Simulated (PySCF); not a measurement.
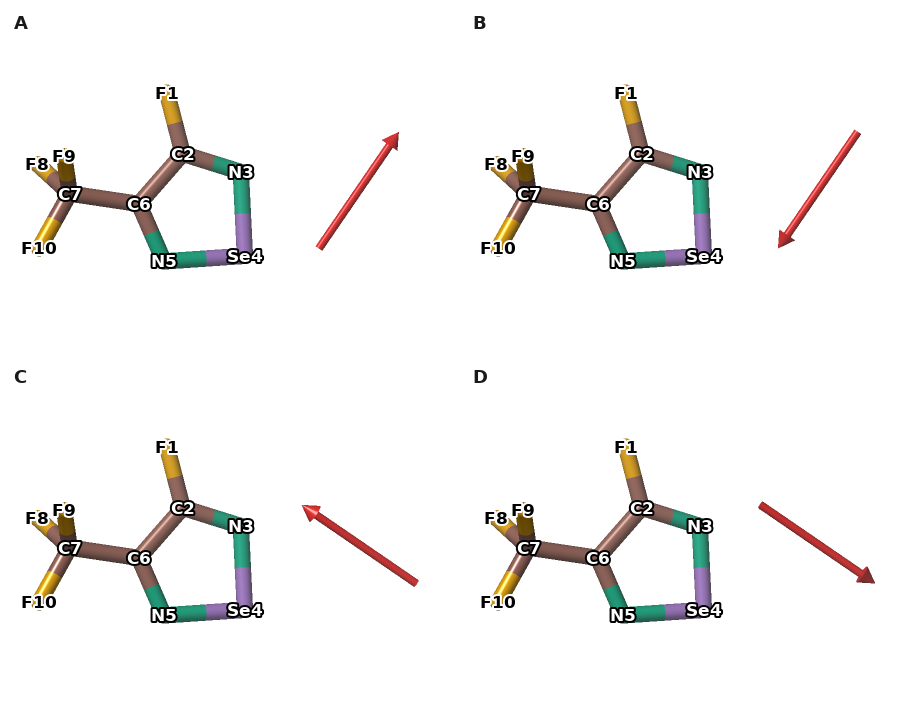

The same molecule four times, each with an arrow. The geometry was computed by an optimisation with GFN2-xTB. No frequency run is at hand to confirm it as a minimum. Method: PBE0/pcSseg-1, gas phase (PySCF 2.14.0).

Which arrow points along the dipole moment, from the negative to the positive end?

D. The dipole moment is 2.57 D; it points from the side of F8, F9 to the side of Se4 (the outermost atoms at the two ends).

The geometry is semi-empirical. Around Se such bond lengths and angles can be off by a tenth of an ångström or more and by several degrees, and values that hang on the shape move with them.

Time and hardware: the PBE0/pcSseg-1 NMR shielding run behind this (10 atoms in its input) took 32 s of wall time on one thread of Arm Neoverse V2, with a peak memory of 0.99 GiB. The host was shared with other jobs, which can slow a run.
